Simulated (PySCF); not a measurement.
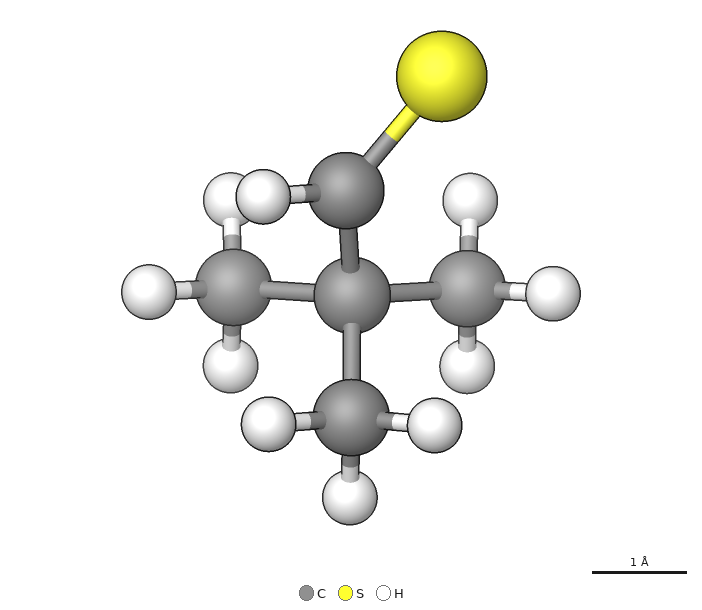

(Drawn from a calculation with PySCF.)

The picture shows a molecular structure as a ball-and-stick model.

Description:

It has 16 atoms: 5 carbon, 10 hydrogen and 1 sulfur (C₅H₁₀S). As SMILES it reads `CC(C)(C)C=S`. It has no ring. Coordination: 4 C tetrahedral; 1 C trigonal planar.

Timing: the PBE0-D3(BJ)/def2-SVP geometry optimisation behind this (16 atoms in its input) took 68 s of wall time on one thread (processor not recorded).
